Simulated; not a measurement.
# PBE0/aug-cc-pVDZ run of B2NH5 (SMILES BNB)

What is the electronic atomisation energy of B2NH5 at PBE0/aug-cc-pVDZ? 

The calculation is run with an electronic-structure code.

52 further runs of the same task are left out: 52 set aside as unsound or not needed.

**1. The structure to begin with**

B2NH5: 8 atoms, total charge 0, spin state singlet. As SMILES, `BNB`. Geometry: relaxed at PBE0-D4/def2-TZVP.

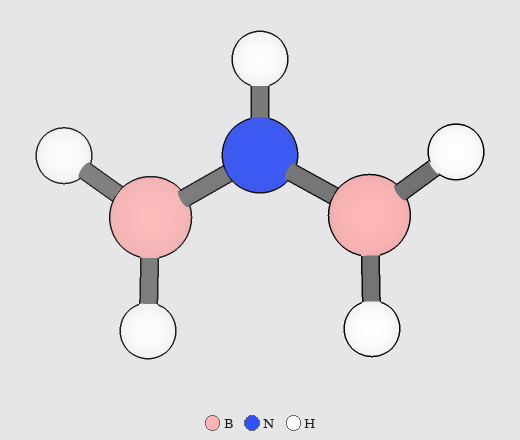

Viewed from a chosen angle; boron pink, nitrogen blue, hydrogen white.

**2. A single-point energy at PBE0/aug-cc-pVDZ**

job.yaml reads:

```yaml
crystal:
  periodic: [false, false, false]
  atoms:
    - {symbol: B, position_ang: [-0.828200, 0.654900, -0.693300]}
    - {symbol: "N", position_ang: [0.260000, 0.377700, 0.170800]}
    - {symbol: B, position_ang: [0.695200, -0.910900, 0.567700]}
    - {symbol: H, position_ang: [-1.449400, -0.261400, -1.140100]}
    - {symbol: H, position_ang: [-1.097800, 1.791200, -0.954100]}
    - {symbol: H, position_ang: [0.771000, 1.169500, 0.536500]}
    - {symbol: H, position_ang: [1.631600, -1.014200, 1.305600]}
    - {symbol: H, position_ang: [0.109700, -1.864100, 0.150900]}
basis:
  gaussian:
    orbitals: aug-cc-pVDZ
hamiltonian:
  xc: {name: PBE0}
accuracy: high
output:
  orbitals: {seedname: orbitals}
```

The run is started by

```sh
$ dft run job.yaml --threads 1 --pin off --max-ram 3480MiB --events-out events.jsonl --progress --plain --runs-dir runs
```

What it wrote:

```text
Warning: RAYON_NUM_THREADS=1 ignored (pool sized by the plan → 1); use --threads N
Functional definition: PBE0
  name "PBE0"
  parameter a = 0.25
  parameter kappa = 0.804
  parameter beta = 0.06672455060314922
  exchange = (1 - a)*pbe_x(kappa = kappa, mu = beta*pi^2/3) + a*exact_x
  correlation = pbe_c(beta = beta)
2268 factors; integrals over basis functions are off by at most 2.9e-9 eV
mean field evaluation 1: about -2915.2767 eV, gradient 5.4e1 eV
mean field evaluation 2: about -2908.4635 eV, gradient 7.5e1 eV
mean field evaluation 4: about -2921.5335 eV, gradient 2.0e0 eV
mean field evaluation 8: about -2921.5421 eV, gradient 2.1e-2 eV
mean field evaluation 16: about -2921.5421 eV, gradient 3.3e-7 eV
mean field -2921.54206322 eV, -107.3646905311 hartree, gradient 2.9e-8 eV, S^2 0.000000; 0 other end points of the search recorded, 0 dependent functions left out
reference -2921.54207294 eV, -107.3646908882 hartree; 11, 11 occupied and 103, 103 virtual orbitals, 2268 factors
Total energy: -2921.54207294 eV, -107.3646908882 hartree
```

Wall time 7.8 s (1 thread of Arm Neoverse V1, shared host); peak memory 0.35 GiB.

**3. The B atom, same level**

input.yaml reads:

```yaml
crystal:
  periodic: [false, false, false]
  atoms:
    - {symbol: B, position_ang: [0.000000, 0.000000, 0.000000]}
basis:
  gaussian:
    orbitals: aug-cc-pVDZ
magnetization:
  spin_polarized: true
  initial_magnetization: 1
hamiltonian:
  xc: pbe0
accuracy: high
```

Run the same way, it converges to -24.61648 Eh (log not shown).

**4. The H atom**

job.yaml reads:

```yaml
crystal:
  periodic: [false, false, false]
  atoms:
    - {symbol: H, position_ang: [0.000000, 0.000000, 0.000000]}
basis:
  gaussian:
    orbitals: aug-cc-pVDZ
magnetization:
  spin_polarized: true
  initial_magnetization: 1
hamiltonian:
  xc: pbe0
accuracy: high
```

Run the same way, it converges to -0.50065 Eh (log not shown).

**5. The N atom**

molecule.yaml reads:

```yaml
crystal:
  periodic: [false, false, false]
  atoms:
    - {symbol: N, position_ang: [0.000000, 0.000000, 0.000000]}
basis:
  gaussian: {orbitals: aug-cc-pVDZ}
magnetization: {spin_polarized: true, initial_magnetization: 3}
hamiltonian: {xc: pbe0}
accuracy: high
```

Run the same way, it converges to -54.53455 Eh (log not shown).

**6. What came out**

At PBE0/aug-cc-pVDZ:

| quantity | value |
| --- | --- |
| molecule: total energy | -107.36469 Eh |
| molecule: HOMO energy | -9.17 eV |
| molecule: LUMO energy | -1.39 eV |
| molecule: HOMO–LUMO gap | 7.78 eV |
| B atom: total energy | -24.61648 Eh |
| B atom: ⟨S²⟩ | 0.754 |
| H atom: total energy | -0.50065 Eh |
| H atom: ⟨S²⟩ | 0.750 |
| N atom: total energy | -54.53455 Eh |
| N atom: ⟨S²⟩ | 3.753 |
| electronic atomisation energy | 29.767 eV |

Taking the molecule apart into free atoms costs 29.77 eV (686 kcal/mol), before zero-point energy and without spin-orbit coupling.
